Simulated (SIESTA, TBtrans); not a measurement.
# Green-function transport: 7 layers of LiF(001) between ordered CoFe, Fe at both faces (100) leads (relaxed at zero bias, lead layers held), part 3 of 5

A study of how the conductance of 7 layers of LiF(001) between ordered CoFe, Fe at both faces (100) leads (relaxed at zero bias, lead layers held) changes with the level of theory. The current runs along the third cell vector; the first and last atoms are layers of the leads.

SIESTA 5.4.2 and TBtrans 5.4.2; PBE, numerical atomic orbitals (DZP), PseudoDojo norm-conserving files converted to PSML; other levels are named step by step (the session's first sound run).

So far. Step 2 (Relaxing the channel): The path lists 3 of the run's 4 geometries; the energy of the last one is missing from the table. From the first geometry to the last the energy changes by -0.0668 eV. Step 3 (Bulk run of the lead): SIESTA lists orbital radii in bohr. The longest on the lead's atoms, 6.58 bohr, is 3.48 Å, so two such orbitals overlap up to 6.96 Å; the nearest atoms of layers two apart are 10.20 Å apart.

### Step 4. The junction at zero bias, case PBE, DZP, periodic

This step: PBE, numerical atomic orbitals (DZP), PseudoDojo norm-conserving files converted to PSML; periodic run of the junction (SIESTA 5.4.2).

System of this step: 7 layers of LiF(001) between ordered CoFe, Fe at both faces (100) leads as built, then relaxed. The cell holds 31 atoms: 8 Co, 9 Fe, 7 F and 7 Li. Cell: a = 2.857 Å, b = 2.857 Å, c = 39.656 Å, α = 90.0°, β = 90.0°, γ = 90.0°. Regions: left electrode layer, 6 atoms (3 Co and 3 Fe); scattering region, 19 atoms (2 Co, 3 Fe, 7 F and 7 Li); right electrode layer, 6 atoms (3 Co and 3 Fe). The structure's axis is c.

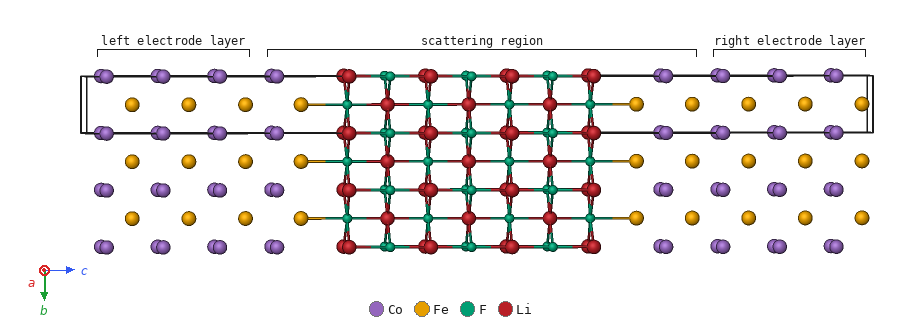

The cell of this step (cobalt purple, iron orange, fluorine teal, lithium red). 1×3×1 cells are drawn. Some periodic images of atoms are drawn too.

The junction runs as a periodic cell, and its Hamiltonian is saved for the transmission.

The input, DEV.fdf:

```
SystemLabel DEV
NumberOfAtoms 31
NumberOfSpecies 4
%block ChemicalSpeciesLabel
  1 27 Co
  2 26 Fe
  3 9 F
  4 3 Li
%endblock ChemicalSpeciesLabel
LatticeConstant 1.0 Ang
%block LatticeVectors
  2.857000 0.000000 0.000000
  0.000000 2.857000 0.000000
  0.000000 0.000000 39.656000
%endblock LatticeVectors
AtomicCoordinatesFormat Ang
%block AtomicCoordinatesAndAtomicSpecies
  0.000000 0.000000 0.714250 1
  1.428500 1.428500 2.142750 2
  0.000000 0.000000 3.571250 1
  1.428500 1.428500 4.999750 2
  0.000000 0.000000 6.428250 1
  1.428500 1.428500 7.856750 2
  0.000000 0.000000 9.305925 1
  1.428500 1.428500 10.656162 2
  1.428500 1.428500 12.989526 3
  0.000000 0.000000 12.946276 4
  0.000000 0.000000 15.014522 3
  1.428500 1.428500 15.018826 4
  1.428500 1.428500 17.063892 3
  0.000000 0.000000 17.064147 4
  0.000000 0.000000 19.113675 3
  1.428500 1.428500 19.113815 4
  1.428500 1.428500 21.163498 3
  0.000000 0.000000 21.163318 4
  0.000000 0.000000 23.212998 3
  1.428500 1.428500 23.208775 4
  1.428500 1.428500 25.237654 3
  0.000000 0.000000 25.281246 4
  1.428500 1.428500 27.571041 2
  0.000000 0.000000 28.922960 1
  1.428500 1.428500 30.382548 2
  0.000000 0.000000 31.799250 1
  1.428500 1.428500 33.227750 2
  0.000000 0.000000 34.656250 1
  1.428500 1.428500 36.084750 2
  0.000000 0.000000 37.513250 1
  1.428500 1.428500 38.941750 2
%endblock AtomicCoordinatesAndAtomicSpecies
%block DM.InitSpin
  1 1.80
  2 2.60
  3 1.80
  4 2.60
  5 1.80
  6 2.60
  7 1.80
  8 2.60
  23 2.60
  24 1.80
  25 2.60
  26 1.80
  27 2.60
  28 1.80
  29 2.60
  30 1.80
  31 2.60
%endblock DM.InitSpin
XC.Functional GGA
XC.Authors PBE
PAO.BasisSize DZP
PAO.EnergyShift 0.01 Ry
PAO.SplitNorm 0.15
Mesh.Cutoff 300 Ry
ElectronicTemperature 300 K
Spin polarized
MaxSCFIterations 200
SCF.MustConverge true
SCF.DM.Tolerance 0.0001
SCF.H.Tolerance 0.001 eV
SCF.Mixer.Method Pulay
SCF.Mixer.Weight 0.05
SCF.Mixer.History 10
WriteMullikenPop 1
PAO.Polarization.NonPerturbative true
%block kgrid.MonkhorstPack
  10 0 0 0.0
  0 10 0 0.0
  0 0 2 0.0
%endblock kgrid.MonkhorstPack
%block TS.Elecs
  Left
  Right
%endblock TS.Elecs
%block TS.Elec.Left
  HS ELEC.TSHS
  DM-init bulk
  chemical-potential Left
  semi-inf-direction -A3
  electrode-position 1
  bulk true
  Eta 0.0001 eV
  Out-of-core false
  tbt.Out-of-core false
%endblock TS.Elec.Left
%block TS.Elec.Right
  HS ELEC.TSHS
  DM-init bulk
  chemical-potential Right
  semi-inf-direction +A3
  electrode-position end -1
  bulk true
  Eta 0.0001 eV
  Out-of-core false
  tbt.Out-of-core false
%endblock TS.Elec.Right
%block TS.ChemPots
  Left
  Right
%endblock TS.ChemPots
%block TS.ChemPot.Left
  mu V/2
  contour.eq
    begin
      C-Left
      T-Left
    end
%endblock TS.ChemPot.Left
%block TS.Contour.C-Left
  part circle
  from -120.0 eV + V/2 to -10 kT + V/2
  points 40
  method g-legendre
%endblock TS.Contour.C-Left
%block TS.Contour.T-Left
  part tail
  from prev to inf
  points 10
  method g-fermi
%endblock TS.Contour.T-Left
%block TS.ChemPot.Right
  mu -V/2
  contour.eq
    begin
      C-Right
      T-Right
    end
%endblock TS.ChemPot.Right
%block TS.Contour.C-Right
  part circle
  from -120.0 eV - V/2 to -10 kT - V/2
  points 40
  method g-legendre
%endblock TS.Contour.C-Right
%block TS.Contour.T-Right
  part tail
  from prev to inf
  points 10
  method g-fermi
%endblock TS.Contour.T-Right
TS.Elecs.Neglect.Principal true
TS.Contours.Eq.Pole 2.5 eV
%block TS.Contours.nEq
  neq
%endblock TS.Contours.nEq
%block TS.Contour.nEq.neq
  part line
  from -|V|/2 - 5 kT to |V|/2 + 5 kT
  delta 0.02 eV
  method mid-rule
%endblock TS.Contour.nEq.neq
Diag.ParallelOverK true
SaveElectrostaticPotential true
DM.UseSaveDM true
SolutionMethod diagon
TS.HS.Save true
```

The run is started by

```bash
OMP_NUM_THREADS=1 mpirun -n 4 siesta DEV.fdf > periodic.scf0.out
```

Log:

```text
[set-up: chosen lines alone; mixer, timer, moment and ruler lines and repeats of a warning are left out throughout]
                           *  WELCOME TO SIESTA  *
reinit: Reading from file DEV.fdf
reinit: System Label: DEV
Semicore shell(s) with  8 electrons included in the valence for Co
Semicore shell(s) with  8 electrons included in the valence for Fe
Semicore shell(s) with  2 electrons included in the valence for Li
# WARNING: This information might be incomplete!
siesta: System type = bulk
initatomlists: Number of atoms, orbitals, and projectors:     31   456   453
redata: Spin configuration                          = collinear
redata: Mesh Cutoff                                 =   300.0000 Ry
redata: Max. number of SCF Iter                     =      200
Total number of electrons:   350.000000
siesta: k-grid: Number of k-points = 116
Attempting to read DM from file... Failed...
InitMesh: MESH = 30 x 30 x 432 = 388800
InitMesh: Mesh cutoff (required, used) =   300.000   304.736 Ry
[...]
iscf     Eharris(eV)        E_KS(eV)     FreeEng(eV)     dDmax    Ef(eV) dHmax(eV)
   scf:    1   -68092.555319   -69432.100691   -69432.139479  0.635641 -2.017692226.476979
   scf:    2   123395.290340    -9210.764336    -9210.837614  1.661001 -4.614131**********
   scf:    3   -50302.673737   -68638.781422   -68638.835686  1.737380 -2.989801405.510493
   scf:    4   -69648.591014   -70007.892612   -70007.929867  0.555078 -2.829082 60.526538
   scf:    5   -69841.468327   -69978.377186   -69978.412160  0.201616 -2.887440 96.886755
   scf:    6   -70059.663555   -70053.474123   -70053.509123  0.174478 -3.097312 17.569490
   scf:    7   -70061.146130   -70060.714563   -70060.742182  0.086844 -3.557236 31.706742
   scf:    8   -70079.546855   -70075.116103   -70075.148113  0.124227 -4.002464 11.609910
   scf:    9   -70080.580658   -70079.256815   -70079.289099  0.051911 -4.326699  7.411386
   scf:   10   -70080.981436   -70080.516613   -70080.549364  0.034737 -4.433068  4.707348
   scf:   11   -70076.806690   -70079.700059   -70079.734181  0.026887 -4.597683 12.385458
   scf:   12   -70081.470363   -70080.787275   -70080.820331  0.021126 -4.591537  7.250925
   scf:   13   -70080.827563   -70081.085851   -70081.120412  0.020323 -4.734525  3.184130
   scf:   14   -70080.757085   -70081.108171   -70081.142629  0.010585 -4.731431  5.320880
   scf:   15   -70079.314526   -70080.362688   -70080.396439  0.017221 -4.764057  8.567959
   scf:   16   -70080.300880   -70080.356791   -70080.390629  0.001996 -4.769730  8.463123
   scf:   17   -70079.947304   -70080.201392   -70080.232342  0.039598 -4.791705 10.658471
   scf:   18   -70080.954993   -70080.607135   -70080.635687  0.049766 -4.802004  9.279097
   scf:   19   -70081.595187   -70081.270315   -70081.294281  0.047361 -4.820183  4.106360
   scf:   20   -70081.453637   -70081.387209   -70081.410713  0.005775 -4.838412  1.876002
   scf:   21   -70081.545699   -70081.498589   -70081.523760  0.015682 -4.860742  1.234733
   scf:   22   -70081.652704   -70081.589557   -70081.615775  0.017206 -4.873159  0.934392
   scf:   23   -70081.664739   -70081.628985   -70081.655440  0.011075 -4.878427  0.394262
   scf:   24   -70081.639553   -70081.634457   -70081.660971  0.002151 -4.882938  0.251617
   scf:   25   -70081.652158   -70081.643233   -70081.670015  0.005176 -4.889193  0.263579
   scf:   26   -70081.660551   -70081.652122   -70081.679361  0.006663 -4.903144  0.122086
   scf:   27   -70081.661589   -70081.656767   -70081.684468  0.005211 -4.907713  0.146176
   scf:   28   -70081.659919   -70081.658398   -70081.686335  0.001817 -4.910692  0.078349
   scf:   29   -70081.659639   -70081.659008   -70081.687135  0.001334 -4.910357  0.075035
   scf:   30   -70081.659429   -70081.659233   -70081.687435  0.000460 -4.911059  0.039441
   scf:   31   -70081.659337   -70081.659306   -70081.687539  0.000448 -4.911361  0.061802
   scf:   32   -70081.660064   -70081.659674   -70081.688143  0.001539 -4.914637  0.049375
   scf:   33   -70081.659744   -70081.659707   -70081.688236  0.000322 -4.915558  0.039589
   scf:   34   -70081.659763   -70081.659737   -70081.688314  0.000357 -4.916874  0.025579
   scf:   35   -70081.659747   -70081.659740   -70081.688375  0.000409 -4.917569  0.025923
   scf:   36   -70081.659746   -70081.659744   -70081.688413  0.000305 -4.917979  0.018034
   scf:   37   -70081.659764   -70081.659756   -70081.688418  0.000293 -4.917840  0.014521
   scf:   38   -70081.659745   -70081.659752   -70081.688424  0.000100 -4.918166  0.009888
   scf:   39   -70081.659745   -70081.659750   -70081.688435  0.000195 -4.918412  0.008830
   scf:   40   -70081.659730   -70081.659739   -70081.688446  0.000197 -4.918803  0.004453
   scf:   41   -70081.659705   -70081.659722   -70081.688453  0.000230 -4.919110  0.004189
   scf:   42   -70081.659693   -70081.659707   -70081.688454  0.000129 -4.919259  0.002837
   scf:   43   -70081.659702   -70081.659705   -70081.688456  0.000113 -4.919294  0.002571
   scf:   44   -70081.659708   -70081.659706   -70081.688456  0.000028 -4.919182  0.001849
   scf:   45   -70081.659707   -70081.659707   -70081.688456  0.000024 -4.919187  0.001510
   scf:   46   -70081.659706   -70081.659707   -70081.688457  0.000040 -4.919178  0.000747
SCF Convergence by DM+H criterion
max |DM_out - DM_in|         :     0.0000396248
max |H_out - H_in|      (eV) :     0.0007469720
SCF cycle converged after 46 iterations
[...]
siesta: E_KS(eV) =           -70081.6597
[...]
Max    0.186584    constrained
[...]
siesta: Final energy (eV):
siesta:  Band Struct. =  -12235.104737
siesta:       Kinetic =   33015.937958
siesta:       Hartree =  169520.968617
siesta:         Edftu =       0.000000
siesta:       Eso     =       0.000000
siesta:    Ext. field =       0.000000
siesta:         Exch. =  -11259.998681
siesta:         Corr. =    -590.864045
siesta:     Bulk bias =       0.000000
siesta:   Exch.-corr. =  -11850.862726
siesta:  Ion-electron = -373728.559246
siesta:       Ion-ion =  112960.855691
siesta:       Ekinion =       0.000000
siesta: D3 dispersion =       0.000000
siesta:         Total =  -70081.659707
siesta:         Fermi =      -4.919178
siesta: Atomic forces (eV/Ang):
siesta:      1    0.000000   -0.000000   -0.007722
siesta:      2    0.000000    0.000000   -0.032813
siesta:      3   -0.000000    0.000000    0.031717
siesta:      4   -0.000000   -0.000000   -0.036487
siesta:      5    0.000000    0.000000    0.072697
siesta:      6    0.000000    0.000000   -0.027286
siesta:      7   -0.000000   -0.000000   -0.180288
siesta:      8   -0.000000    0.000000   -0.059403
siesta:      9   -0.000000    0.000000   -0.063414
siesta:     10    0.000000    0.000000   -0.012441
siesta:     11   -0.000000   -0.000000    0.007745
siesta:     12    0.000000   -0.000000    0.048976
siesta:     13   -0.000000    0.000000    0.007752
siesta:     14    0.000000    0.000000   -0.000486
siesta:     15    0.000000    0.000000   -0.002053
siesta:     16    0.000000   -0.000000    0.000047
siesta:     17   -0.000000   -0.000000   -0.005780
siesta:     18    0.000000    0.000000    0.000752
siesta:     19    0.000000   -0.000000   -0.005667
siesta:     20   -0.000000   -0.000000   -0.049757
siesta:     21    0.000000   -0.000000    0.064682
siesta:     22    0.000000   -0.000000    0.008297
siesta:     23    0.000000    0.000000    0.073364
siesta:     24    0.000000   -0.000000    0.186584
siesta:     25   -0.000000    0.000000   -0.047670
siesta:     26    0.000000    0.000000    0.004432
siesta:     27    0.000000   -0.000000    0.056715
siesta:     28   -0.000000    0.000000   -0.028443
siesta:     29   -0.000000    0.000000    0.011718
siesta:     30    0.000000   -0.000000   -0.021071
siesta:     31    0.000000   -0.000000   -0.008241
siesta: ----------------------------------------
siesta:    Tot    0.000000    0.000000   -0.013544
[...]
WARNING: BASIS_ENTHALPY and BASIS_HARRIS_ENTHALPY files are deprecated. They will be removed in future releases.
[...]
Mulliken Atomic Populations:
Atom #   charge [q] valence [e]      Sz [e]  Species
     1    -0.007967   17.007967    1.736296  Co
     2     0.008045   15.991955    2.918567  Fe
     3    -0.009996   17.009996    1.732686  Co
     4     0.010278   15.989722    2.925068  Fe
     5    -0.009821   17.009821    1.727981  Co
     6     0.026297   15.973703    2.915201  Fe
     7    -0.177237   17.177237    1.714242  Co
     8     0.314312   15.685688    3.095278  Fe
     9    -0.334308    7.334308    0.021791  F
    10     0.156158    2.843842   -0.029044  Li
    11    -0.388402    7.388402    0.000387  F
    12     0.416382    2.583618    0.004105  Li
    13    -0.390318    7.390318    0.000004  F
    14     0.381693    2.618307    0.001240  Li
    15    -0.390138    7.390138    0.000003  F
    16     0.392568    2.607432   -0.000093  Li
    17    -0.390286    7.390286    0.000004  F
    18     0.381874    2.618126    0.001227  Li
    19    -0.388489    7.388489    0.000388  F
    20     0.416468    2.583532    0.004204  Li
    21    -0.334576    7.334576    0.021939  F
    22     0.155295    2.844705   -0.028962  Li
    23     0.315438   15.684562    3.097175  Fe
    24    -0.176165   17.176165    1.713538  Co
    25     0.025093   15.974907    2.914612  Fe
    26    -0.010190   17.010190    1.728442  Co
    27     0.009880   15.990120    2.923927  Fe
    28    -0.009343   17.009343    1.733379  Co
    29     0.007602   15.992398    2.918265  Fe
    30    -0.007593   17.007593    1.736225  Co
    31     0.007446   15.992554    2.923853  Fe
-------------------------------------------
 Total     0.000000               40.451931
[...]
Job completed
Job completed
```

Elapsed: 19 min, on 4 MPI ranks of Arm Neoverse V2, shared host; peak memory 1.4 GiB.

This step gave:

```yaml
free_energy: -70081.6885 eV
fermi_energy: -4.919 eV
orbitals: 456
```

Mulliken moment by element, in μB:

| element | atoms | mean | spread (r.m.s.) | least | largest |
| --- | --- | --- | --- | --- | --- |
| Co | 8 | 1.73 | 0.01 | 1.71 | 1.74 |
| Fe | 9 | 2.96 | 0.07 | 2.92 | 3.10 |
| F | 7 | 0.01 | 0.01 | 0.00 | 0.02 |
| Li | 7 | -0.01 | 0.01 | -0.03 | 0.00 |

The atoms farthest from the mean of their element:

| atom | x, y, z (Å) | Mulliken moment (μB) |
| --- | --- | --- |
| Fe23 | 1.43, 1.43, 27.57 | 3.10 |
| Fe8 | 1.43, 1.43, 10.66 | 3.10 |
| Fe25 | 1.43, 1.43, 30.38 | 2.92 |
| Fe6 | 1.43, 1.43, 7.86 | 2.92 |
| Fe2 | 1.43, 1.43, 2.14 | 2.92 |
| Fe29 | 1.43, 1.43, 36.08 | 2.92 |
| Fe31 | 1.43, 1.43, 38.94 | 2.92 |
| Fe27 | 1.43, 1.43, 33.23 | 2.92 |

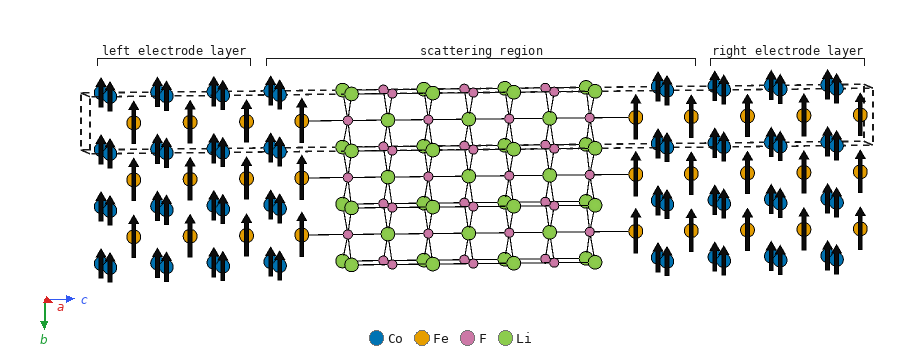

Mulliken moment as arrows, the longest 3.10 μB. Up and down stand for the sign. Arrows give size and sign along the axis of quantisation, drawn up and down the page. 1×3×1 cells are drawn. Some periodic images of atoms are drawn too.

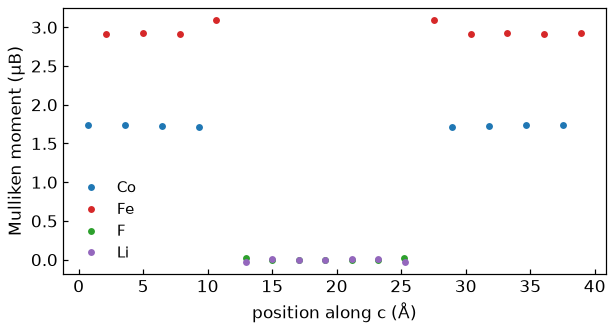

Mulliken moment along the cell.

This run is periodic; the leads' self-energies come in only at the next step.

[end of part 3 of 5]

[Logs are printed without paths, hosts, clocks, repeated set-up lines and the standing remarks that a program may print on its own settings, such as how far it seeks lower states.]

[Hosts, paths, dates, database ids (printed as entryN), source tags and the programs' standing remarks are cut or masked in the printed files.]

[The hand estimate by Mott's formula is printed only where it lies within 25 % of the full integral.]
